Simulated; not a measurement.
# SnPb (model cell, started as rocksalt type): a soft mode frozen in

Wanted: the energy along a soft mode of SnPb (model cell, started as rocksalt type) and the structure at the end.

Method: DFT PBEsol, scalar-relativistic, plane waves, PAW; PAW set soft_1.

The structure was built from a prototype and need not be the compound's stable phase.

## Step 1: Starting point

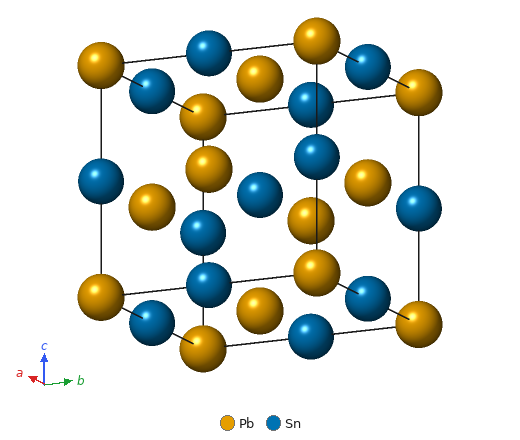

The cell as given, from a free direction (lead orange, tin blue). This picture shows the conventional cell, with its axes. Some periodic images of atoms are drawn too.

## Step 2: Phonons on a q mesh

The cell comes from relaxations at this level that are not shown. Stability and thermal properties need the whole zone. Linear response on a 4×4×4 q mesh gives force constants as far as a supercell of that size would.

input.yaml reads:

```yaml
crystal:
  lattice:
    - [0.0, 3.1111967091, 3.1111967091]
    - [3.1111967091, 0.0, 3.1111967091]
    - [3.1111967091, 3.1111967091, 0.0]
  atoms:
    - { symbol: Pb, position: [0.0, 0.0, 0.0] }
    - { symbol: Sn, position: [0.5, 0.5, 0.5] }
kpoints:
  mp_grid: { grid: [12, 12, 12] }
hamiltonian:
  xc: pbesol
  pseudopotentials: { kind: paw, paw: { folder: soft_1 }, xc_functional: pbe }
scf:
  occupations: { method: methfessel_paxton, width: 0.2 }
output:
  eigenvalues: true
phonons:
  method: dfpt
  qmesh: [4, 4, 4]
  temperatures: { t_max: 1000, t_step: 50 }
  qpath:
    path:
      - [[0.0, 0.0, 0.0], [0.5, 0.0, 0.5], [0.625, 0.25, 0.625]]
      - [[0.375, 0.375, 0.75], [0.0, 0.0, 0.0], [0.5, 0.5, 0.5], [0.5, 0.25, 0.75], [0.5, 0.0, 0.5]]
    npoints: 10
```

Launch:

```console
$ dft run input.yaml --threads 4 --pin off --max-ram 10240MiB --backend cpu --events-out ev --progress --plain --runs-dir out
```

Numbers of over 12 decimals in the logs are rounded to 6 here.

Output:

```text
Engine: dft, aarch64-unknown-linux-gnu
Pseudopotentials: kind: paw
Pseudopotential: Pb, paw, valence charge 14, recommended cutoff 420 eV (normal), soft_1/Pb.paw
Pseudopotential: Sn, paw, valence charge 14, recommended cutoff 420 eV (normal), soft_1/Sn.paw
Functional definition: PBEsol
  exchange = pbesol_x
  correlation = pbesol_c
Crystal: 2 atoms, lattice volume = 60.230 Å³
Basis set: ecut = 420 eV, 1243 PW (Γ), exchange–correlation on 60×60×60 points (8 copies of the dense FFT grid, shifted against one another)
Bands: 18, of which v1, the nominal top of the filled ones, is band 14 counted from 1 (13 counted from 0)
Symmetry: 48 space group operations
k-points: 72 of 1728
Non-local potential: Pb, projectors of the file, l = 0: 2, l = 1: 2, l = 2: 2, l = 3: 1
Non-local potential: Sn, projectors of the file, l = 0: 2, l = 1: 2, l = 2: 2, l = 3: 1
PAW form: soft (Blöchl's): semilocal exchange-correlation on the pseudo side does not see the compensation charge
PAW frozen core: Pb, regenerated for the run's functional, and the local potential with it (the file was generated under x = pbe(κ = 0.804, μ = 0.219515), c = pbe(β = 0.066725))
PAW frozen core: Sn, regenerated for the run's functional, and the local potential with it (the file was generated under x = pbe(κ = 0.804, μ = 0.219515), c = pbe(β = 0.066725))
PAW one-centre angular grid: Pb, 590 points (default); XC on 64 Gauss nodes
PAW one-centre angular grid: Sn, 590 points (default); XC on 64 Gauss nodes
Initial density: superposition of atomic densities (chi_scale 0.1, normalization cell, long waves kept (reshape's long-wave potential 0.00 eV rms))
Initial wavefunctions: pseudopotential atomic-orbital guess
Functional: x = pbesol(κ = 0.804, μ = 0.123457), c = pbesol(β = 0.046)
SCF iter   1: F=—  HF=-17706.917297 eV  |F-HF|=—  |Δ(HF+E_count)|=         —  Δρ=2.06e-2  dr2=5.05e-1  ethr=3.10e-3  ⟨swp⟩=5.8  Hψ=6900  notcnv=0
preconditioner: auto → Kerker (q_TF=auto, 2.401 Å⁻¹)  [metal: Δε(μ)=0.040 eV  Ē_g=18.426 eV  σ=0.200 eV  W_gap=0.17  n_scr=14 (ndim 8)  ℏωp=25.3 eV  f_vac=0.000  D(μ)=1.49/eV (n_scr^D=14)]
SCF iter   2: F=—  HF=-17706.778588 eV  |F-HF|=—  |Δ(HF+E_count)|=   1.39e-1  S|Δr|=    0.00e0  Δρ=1.15e-2  dr2=1.61e-1  ethr=1.80e-3  ⟨swp⟩=2.0  Hψ=2112  notcnv=0  defer=3
SCF iter   3: F=—  HF=-17706.726278 eV  |F-HF|=—  |Δ(HF+E_count)|=   5.23e-2  S|Δr|=    0.00e0  Δρ=2.74e-3  dr2=7.31e-3  ethr=5.73e-4  ⟨swp⟩=2.2  Hψ=2174  notcnv=0  defer=3
SCF iter   4: F=—  HF=-17706.724510 eV  |F-HF|=—  |Δ(HF+E_count)|=   1.77e-3  S|Δr|=    0.00e0  Δρ=2.98e-4  dr2=4.81e-5  ethr=2.61e-5  ⟨swp⟩=2.9  Hψ=2021  notcnv=0  defer=3
SCF iter   5: F=—  HF=-17706.724526 eV  |F-HF|=—  |Δ(HF+E_count)|=   1.62e-5  S|Δr|=    0.00e0  Δρ=1.32e-4  dr2=1.27e-5  ethr=1.72e-7  ⟨swp⟩=2.0  Hψ=2284  notcnv=0  defer=3
SCF iter   6: F=—  HF=-17706.724536 eV  |F-HF|=—  |Δ(HF+E_count)|=   1.01e-5  S|Δr|=    0.00e0  Δρ=4.80e-5  dr2=1.98e-6  ethr=4.54e-8  ⟨swp⟩=2.8  Hψ=1904  notcnv=0  defer=3
SCF iter   7: F=—  HF=-17706.724535 eV  |F-HF|=—  |Δ(HF+E_count)|=   1.67e-6  S|Δr|=    0.00e0  Δρ=1.22e-5  dr2=1.21e-7  ethr=7.06e-9  ⟨swp⟩=2.0  Hψ=1533  notcnv=0  defer=5
SCF iter   8: F=—  HF=-17706.724535 eV  |F-HF|=—  |Δ(HF+E_count)|=   2.44e-9  S|Δr|=    0.00e0  Δρ=2.13e-6  dr2=3.98e-9  ethr=4.33e-10  ⟨swp⟩=2.0  Hψ=1806  notcnv=0  defer=5
SCF iter   9: F=—  HF=-17706.724535 eV  |F-HF|=—  |Δ(HF+E_count)|=  2.33e-10  S|Δr|=    0.00e0  Δρ=5.93e-7  dr2=1.75e-10  ethr=1.42e-11  ⟨swp⟩=2.1  Hψ=1923  notcnv=0  defer=5
SCF iter  10: F=-17706.724535 eV  HF=-17706.724535 eV  |F-HF|=3.64e-12  |Δ(HF+E_count)|=  2.91e-11  S|Δr|=    0.00e0  Δρ=7.85e-8  dr2=3.63e-12  ethr=1.00e-12  ⟨swp⟩=5.6  Hψ=6959  notcnv=0
SCF 1 converged in 10 iterations: F = -17706.724535 eV  dr2 = 3.63e-12
  greatest PAW one-centre occupation: 0.991 electrons in one spin orbital (limit 2), on the Sn atom at site 1 (counted from 0), in its partial waves of l = 2
Initial density: read from a saved state, or passed on in memory by an earlier SCF of this step, an earlier step, the calling program or the single point that the run made first
iter 1 solved again at ethr=1.80e-7 eV; its pass at ethr=3.10e-3 eV (dr2=5.03e-5 eV) is discarded
SCF iter   1: F=—  HF=-17706.724534 eV  |F-HF|=—  |Δ(HF+E_count)|=         —  Δρ=1.19e-6  dr2=5.10e-10  ethr=1.80e-7  ⟨swp⟩=3.3  Hψ=10554  notcnv=0
eigensolver tolerance schedule: the retry pair's looser diagonalisation over-reported the residual by 98710.80 of it (diagonalisation noise at an unbounded share of the residual, at the tolerance the schedule requests for it); recorded, not acted on — ethr = c·dr2/N_el stays at c = 1.0e-1
preconditioner: auto → Kerker (q_TF=auto, 2.401 Å⁻¹)  [metal: Δε(μ)=0.024 eV  Ē_g=18.638 eV  σ=0.200 eV  W_gap=0.10  n_scr=14 (ndim 8)  ℏωp=25.3 eV  f_vac=0.000  D(μ)=1.51/eV (n_scr^D=14)]
SCF iter   2: F=—  HF=-17706.724535 eV  |F-HF|=—  |Δ(HF+E_count)|=   5.03e-7  S|Δr|=    0.00e0  Δρ=6.96e-7  dr2=1.85e-10  ethr=1.82e-12  ⟨swp⟩=3.8  Hψ=3495  notcnv=0
SCF iter   3: F=—  HF=-17706.724535 eV  |F-HF|=—  |Δ(HF+E_count)|=  1.09e-10  S|Δr|=    0.00e0  Δρ=4.24e-7  dr2=6.52e-11  ethr=1.00e-12  ⟨swp⟩=2.0  Hψ=2149  notcnv=0
SCF iter   4: F=—  HF=-17706.724535 eV  |F-HF|=—  |Δ(HF+E_count)|=  4.00e-11  S|Δr|=    0.00e0  Δρ=1.94e-7  dr2=1.30e-11  ethr=1.00e-12  ⟨swp⟩=1.0  Hψ=1296  notcnv=0
SCF iter   5: F=-17706.724535 eV  HF=-17706.724535 eV  |F-HF|=3.64e-12  |Δ(HF+E_count)|=  3.64e-12  S|Δr|=    0.00e0  Δρ=7.30e-8  dr2=1.74e-12  ethr=1.00e-12  ⟨swp⟩=3.0  Hψ=3202  notcnv=0
SCF 2 converged in 5 iterations: F = -17706.724535 eV  dr2 = 1.74e-12
phonons: the bands overlap, so this run is a metal and interpolates without the dipole-dipole term. If the crystal is really an insulator or semiconductor, its LO-TO splitting is missing
NSCF: frozen V_eff on 72 k-points
WARN: eigensolver did not converge in 2 slots of this pass, the one above among them; of largest residual over every band (k=28): 1 band(s) unlocked (lowest unlocked band 17, counted from 0; max residual 9.47e-6 eV among the unlocked bands, 9.47e-6 eV over every band); of lowest unlocked band (k=28): band 17
NSCF: frozen V_eff on 163 k-points
DFPT response loops at q = (0, 0, 0) (fractional): preconditioner auto → Kerker (q_TF=auto, 2.401 Å⁻¹) (partly filled bands, converged f_vac=0.000); β = 1.00, the filter's whole step (`scf.mixing.beta` (0.50) is not read by the response loops under this deck's `scf.mixing.preconditioner`; to damp them name `kerker` or `kerker_dos`, under which they read `scf.mixing.beta`, and type it under 1.00, their step now; both keys bind the ground state too); Broyden in place of MSR1
NSCF: frozen V_eff on 1872 k-points
DFPT response loops at q = (0, 0, 0.25) (fractional): mixed as the last ones told, above
NSCF: frozen V_eff on 952 k-points
DFPT response loops at q = (0, 0, -0.5) (fractional): mixed as the last ones told, above
NSCF: frozen V_eff on 1020 k-points
DFPT response loops at q = (0, 0.25, 0.25) (fractional): mixed as the last ones told, above
NSCF: frozen V_eff on 3456 k-points
DFPT response loops at q = (0, 0.25, -0.5) (fractional): mixed as the last ones told, above
NSCF: frozen V_eff on 1872 k-points
DFPT response loops at q = (0, 0.25, -0.25) (fractional): mixed as the last ones told, above
NSCF: frozen V_eff on 560 k-points
DFPT response loops at q = (0, -0.5, -0.5) (fractional): mixed as the last ones told, above
NSCF: frozen V_eff on 1020 k-points
DFPT response loops at q = (0.25, -0.5, -0.25) (fractional): mixed as the last ones told, above
SCF converged after 10 iterations
Stability not checked: this state was not tested for a lower state beside it, because cold or Methfessel-Paxton smearing, or corrected tetrahedra, fill the levels in a way that the test cannot read (fill_not_monotonic; see scf.lower_state_search)
Free energy (F): -17706.724535 eV
Harris-Foulkes:  -17706.724535 eV  (|F-HF|=3.64e-12)
Internal energy: -17706.721402 eV  (E = F + TS)
E sigma→0 (E₀):  -17706.723751 eV
Entropy (-TS):   -0.003133 eV (-1.567 meV/atom)
Fermi energy:    9.954680 eV
--- Per-component energies (eV) ---
  E_band       = -139.186994
  E_kinetic    = 462.096861
  E_local      = -2121.160368  (includes V_loc(G=0)·N_el)
  E_nonlocal   = 454.710570
  E_hartree    = 939.841341
  E_xc         = -328.302720
  E_vxc        = -217.894292  (∫ρ·V_xc dr)
  E_paw        = -14540.392289  (= ΣΔE_a)
  E_vpaw       = -596.622679  (= ΣTr[D̂ρ^β])
  E_aug_tail   = 0.000279  (compensation charges beyond the density's cutoff)
  E_ewald      = -2573.862086
  E_core_change = 0.347010  (= ΣΔE_core)
  E_smearing   = -0.003133  (= −TS)
  E_closure    = -0.000000  (closes the sum)
  Σ components = -17706.724535   (vs F -17706.724535, Δ=0.00e0)
--- Band table (eV; the first three rows and the last of 72) ---
  k-point 0: bands = [... 10 lower, -1.3110, 7.7288, 10.1618, 10.1618, 10.1618, 15.2250, 15.2250, 15.2250]
  k-point 1: bands = [... 10 lower, -1.2312, 7.2164, 10.1793, 10.1793, 10.4861, 14.8605, 14.8744, 14.8744]
  k-point 2: bands = [... 10 lower, -0.9926, 6.1614, 10.2396, 10.2396, 10.9705, 14.1229, 14.1229, 14.1301]
  k-point 71: bands = [... 10 lower, 1.7927, 3.3008, 6.4493, 6.4493, 11.9921, 12.3997, 16.1865, 16.1865]
--- Phonons (Γ-DFPT): 2 representative perturbations + reference (Σ response iterations 6) ---
  ASR residual: 9.106e-6 → 0.000e0 eV/Å²; symmetrization residual: 6.923e-5 eV/Å²
  ASR residual per site (eV/Å²): 2.43e-6 9.11e-6
  Γ frequencies (cm⁻¹): 0.00 0.00 0.00 109.02 109.02 109.02
--- Phonons (arbitrary-q DFPT): 8 irreducible q on the 4×4×4 mesh ---
  q = [0.0000, 0.0000, 0.0000] (star 1, of the zone-centre solve; hermiticity 4.20e-5, symmetrization 6.99e-12): -0.00 0.00 0.00 109.02 109.02 109.02
  q = [0.0000, 0.0000, 0.2500] (star 8, 2 solved perturbations on 936 of 1728 k-point pairs; hermiticity 9.06e-6, symmetrization 4.30e-12): 38.97 38.97 48.75 65.77 82.73 82.73
  q = [0.0000, 0.0000, -0.5000] (star 4, 2 solved perturbations on 476 of 1728 k-point pairs; hermiticity 4.15e-13, symmetrization 7.45e-12): 61.76 61.76 71.08 78.92 78.92 94.58
  q = [0.0000, 0.2500, 0.2500] (star 6, 4 solved perturbations in 1608 linear systems a pass and spin channel, the states on 510 of 1728 k-point pairs; hermiticity 4.70e-5, symmetrization 8.84e-13): -13.98 -13.98 60.14 86.63 104.02 104.02
  q = [0.0000, 0.2500, -0.5000] (star 24, 4 solved perturbations in 5328 linear systems a pass and spin channel, the states on 1728 of 1728 k-point pairs; hermiticity 8.00e-6, symmetrization 2.37e-12): 34.66 36.20 42.17 94.05 96.27 103.70
  q = [0.0000, 0.2500, -0.2500] (star 12, 4 solved perturbations in 2892 linear systems a pass and spin channel, the states on 936 of 1728 k-point pairs; hermiticity 3.75e-5, symmetrization 4.08e-12): -16.12 52.75 65.42 77.70 86.09 104.17
  q = [0.0000, -0.5000, -0.5000] (star 3, 4 solved perturbations in 886 linear systems a pass and spin channel, the states on 280 of 1728 k-point pairs; hermiticity 3.61e-5, symmetrization 1.59e-12): -25.37 -22.89 -22.89 110.20 110.20 112.27
  q = [0.2500, -0.5000, -0.2500] (star 6, 4 solved perturbations in 1544 linear systems a pass and spin channel, the states on 510 of 1728 k-point pairs; hermiticity 2.58e-5, symmetrization 1.69e-12): -20.56 -20.56 65.88 84.59 109.23 109.23
  sum rule: each row above includes the acoustic sum rule's correction from the zone centre's row sums; it moved no ω² by more than (0.14 cm⁻¹)²
  mesh force constants: q→R imaginary residual 9.26e-18; ASR residual 9.106e-6 → 0.000e0 eV/Å²; symmetrization residual 2.220e-15 eV/Å²
  interpolated dispersion: 62 rows × 6 modes
  density of states and harmonic sums: on the 20×20×20 q-mesh, interpolated from the force constants of a 4×4×4 supercell (no non-analytic term)
  largest difference from the sums on the solved wave vectors: F 5.39e-2 eV, S 6.38e-5 and C_V 1.01e-5 eV/K
  zero-point energy: 0.023874 eV/cell   skipped modes (ω ≤ 0): 188, of them read as no rigid motion or as one in doubt: 185 (6.349e-1 modes/cell left out, lowest -26.18 cm⁻¹)   left out of the sums: 1.06e-1 of the cell's modes: C_V's classical limit lies that fraction below 3 k_B per atom; for a crystal, a wire or a layer, F and S can be off by more, and a phonons.interpolated_qmesh denser along its periods is the remedy for the sampling
```

It took 6.9 min on 4 threads of Arm Neoverse V1, shared host; peak memory 4.1 GiB; 27 min of CPU time.

The column dr2 measures how far the density is from self-consistency, as an energy; F and HF (Harris–Foulkes) agree once it is small.

This step gave:

```yaml
volume_per_atom: 30.11 Å³
gap_on_the_k_mesh: 0 eV
sum_rule_residual_before_enforcement: 9.11e-6 eV/Å²
lowest_frequency_on_the_path: -26.27 cm⁻¹
point_group: m-3m
highest_frequency_on_the_path_or_at_a_solved_wavevector: 112.9 cm⁻¹
highest_optical_mode_at_the_zone_centre_no_lo_to_term: 109.0 cm⁻¹
lowest_optical_zone_centre_mode: 109.0 cm⁻¹
lowest_mode_on_the_q_mesh_acoustic_modes_at_gamma_apart: -25.37 cm⁻¹
```

Frequencies (cm⁻¹) solved at each irreducible wavevector; negative means imaginary. Frequencies by wavevector, by row:

```
q in reciprocal lattice units  star  mode 1  mode 2  mode 3  mode 4  mode 5  mode 6
                        0 0 0     1       0       0       0     109     109     109
                     0 0 0.25     8      39      39    48.8    65.8    82.7    82.7
                     0 0 -0.5     4    61.8    61.8    71.1    78.9    78.9    94.6
                  0 0.25 0.25     6     -14     -14    60.1    86.6     104     104
                  0 0.25 -0.5    24    34.7    36.2    42.2      94    96.3   103.7
                 0 0.25 -0.25    12   -16.1    52.8    65.4    77.7    86.1   104.2
                  0 -0.5 -0.5     3   -25.4   -22.9   -22.9   110.2   110.2   112.3
              0.25 -0.5 -0.25     6   -20.6   -20.6    65.9    84.6   109.2   109.2
```

Interpolated from a 4×4×4 q mesh. The phonon branches at the labelled points (cm⁻¹):

```
    point  branch 1  branch 2  branch 3  branch 4  branch 5  branch 6
        Γ         0         0         0       109       109       109
        X       -25       -23       -23       110       110       112
        U       -26        34        45        94        97       113
jump to K       -26        34        45        94        97       113
        Γ         0         0         0       109       109       109
        L        62        62        71        79        79        95
        W       -21       -21        66        85       109       109
        X       -25       -23       -23       110       110       112
```

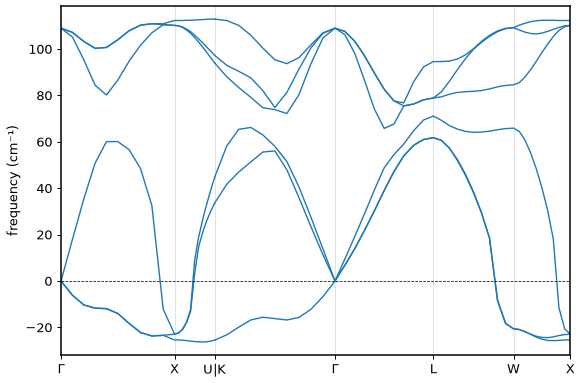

Phonon branches along the path.

Symmetry leaves 8 wavevectors to solve. The lowest mode among them, the acoustic zeros apart, lies at q = (0, -0.5, -0.5) and is imaginary, 25.4i cm⁻¹, so the energy falls along it.

## Step 3: The mode frozen in, largest atomic shift 0 Å

The mode followed lies at q = (0, -0.5, -0.5) with frequency 25.4i cm⁻¹, the softest among the wavevectors solved. At small amplitude the distorted cell has space group no. 129 by a symmetry search on the positions. The undistorted cell that holds it gives the zero of energy on the same k mesh.

System of this step: SnPb (model cell, started as rocksalt type). Symmetry: Fm-3m, No. 225, cubic system. Conventional cell: a = 6.222 Å, b = 6.222 Å, c = 6.222 Å, α = 90.00°, β = 90.00°, γ = 90.00°. Nearest to Pb lie 6 Sn at 3.11 Å. Nearest to Sn lie 6 Pb at 3.11 Å. Farther neighbours are not listed.

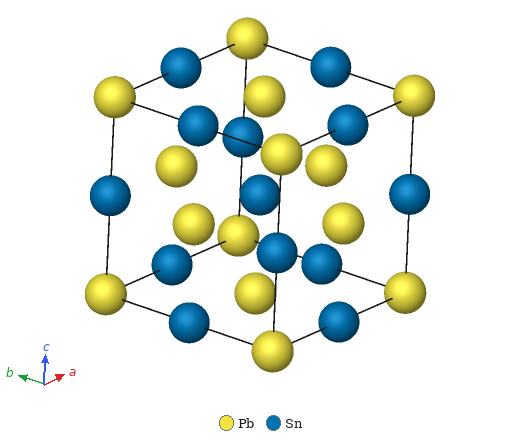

The cell of this step (lead yellow, tin blue). Some periodic images of atoms are drawn too.

input.yaml, the sections that differ from step 2:

```yaml
crystal:
  lattice:
    - [0.0, -3.1111967091, -3.1111967091]
    - [0.0, 3.1111967091, -3.1111967091]
    - [6.2223934182, 0.0, 0.0]
  atoms:
    - { symbol: Pb, position: [0.5, 0.5, 0.5] }
    - { symbol: Pb, position: [0.0, 0.0, 0.0] }
    - { symbol: Sn, position: [0.5, 0.5, 0.0] }
    - { symbol: Sn, position: [0.0, 0.0, 0.5] }
kpoints:
  mp_grid: { grid: [10, 10, 8] }
output:
  forces: true
  stress: true
  eigenvalues: true
# hamiltonian, scf: as in step 2
# phonons: removed
```

Output:

```text
[...]
Crystal: 4 atoms, lattice volume = 120.460 Å³
Basis set: ecut = 420 eV, 2405 PW (Γ), exchange–correlation on 60×60×90 points (8 copies of the dense FFT grid, shifted against one another)
Bands: 34, of which v1, the nominal top of the filled ones, is band 28 counted from 1 (27 counted from 0)
Symmetry: 32 space group operations
[...]
k-points: 105 of 800
[...]
k-point 0: bands = [... 24 lower, 7.7288, 7.8844, 7.8844, 10.1598, 10.1627, 10.1627, 13.1196, 15.2250, ... 2 higher]
  k-point 1: bands = [... 24 lower, 7.3606, 7.9474, 7.9474, 10.0304, 10.0304, 10.6883, 13.1702, 14.3999, ... 2 higher]
  k-point 2: bands = [... 24 lower, 6.8888, 8.1327, 8.1327, 9.6906, 9.6906, 11.8070, 12.8820, 13.3221, ... 2 higher]
  k-point 104: bands = [... 24 lower, 6.4501, 6.4501, 6.4501, 6.4501, 11.9902, 11.9902, 12.3998, 12.3998, ... 2 higher]
[key lines of the parts left out:]
SCF converged after 8 iterations
Free energy (F): -35413.448681 eV
Fermi energy:    9.953145 eV
P = ⅓ Tr σ = 0.0326 GPa (0.326 kbar)
```

Run time: 6.6 s. Hardware: 4 threads; peak memory 0.6 GiB.

This step gave:

```
pressure                         : 0.03259 GPa
energy from the undistorted cell : 0 meV/atom
```

The run ends at a pressure of 0.03 GPa.

## Step 4: The mode frozen in, largest atomic shift 0.6 Å

The atoms are moved along the unstable eigenvector, the largest shift by 0.6 Å, with the cell fixed.

input.yaml, the sections that differ from step 3:

```yaml
crystal:
  lattice:
    - [0.0, -3.1111967091, -3.1111967091]
    - [0.0, 3.1111967091, -3.1111967091]
    - [6.2223934182, 0.0, 0.0]
  atoms:
    - { symbol: Pb, position: [0.5, 0.5, 0.5906744268] }
    - { symbol: Pb, position: [0.0, 0.0, -0.0906744268] }
    - { symbol: Sn, position: [0.5, 0.5, 0.0964259184] }
    - { symbol: Sn, position: [0.0, 0.0, 0.4035740816] }
# kpoints, hamiltonian, scf, output: as in step 3
```

Output:

```text
[...]
Crystal: 4 atoms, lattice volume = 120.460 Å³
Basis set: ecut = 420 eV, 2405 PW (Γ), exchange–correlation on 60×60×90 points (8 copies of the dense FFT grid, shifted against one another)
Bands: 34, of which v1, the nominal top of the filled ones, is band 28 counted from 1 (27 counted from 0)
Symmetry: 16 space group operations
[...]
k-points: 105 of 800
[...]
k-point 0: bands = [... 24 lower, 8.0908, 8.0908, 8.8983, 9.7286, 11.5297, 11.5297, 13.0906, 13.5075, ... 2 higher]
  k-point 1: bands = [... 24 lower, 8.1645, 8.1645, 8.3954, 10.5062, 11.1736, 11.1736, 13.1394, 13.9006, ... 2 higher]
  k-point 2: bands = [... 24 lower, 8.0905, 8.3835, 8.3835, 10.5039, 10.5039, 11.7689, 12.9223, 13.2845, ... 2 higher]
  k-point 104: bands = [... 24 lower, 6.8027, 6.8027, 6.8335, 6.8335, 11.9630, 11.9630, 12.3543, 12.3543, ... 2 higher]
[key lines of the parts left out:]
SCF converged after 8 iterations
Free energy (F): -35413.593944 eV
Fermi energy:    10.108551 eV
P = ⅓ Tr σ = -0.8195 GPa (-8.195 kbar)
```

Wall time 7 s (4 threads); peak memory 0.6 GiB; 27 s of CPU time.

Numbers from this step:

```
pressure                         : -0.8195 GPa
energy from the undistorted cell : -36.38 meV/atom
```

The energy, extrapolated to zero smearing, is -36.38 meV/atom against the undistorted cell.

The run ends at a pressure of -0.82 GPa, with forces up to 0.032 eV/Å.

[end of part 1 of 3]

[Logs are printed without paths, hosts, clocks, repeated set-up lines and the standing remarks that a program may print on its own settings, such as how far it seeks lower states.]

[Hosts, paths, dates, database ids (printed as entryN), source tags and the programs' standing remarks are cut or masked in the printed files.]
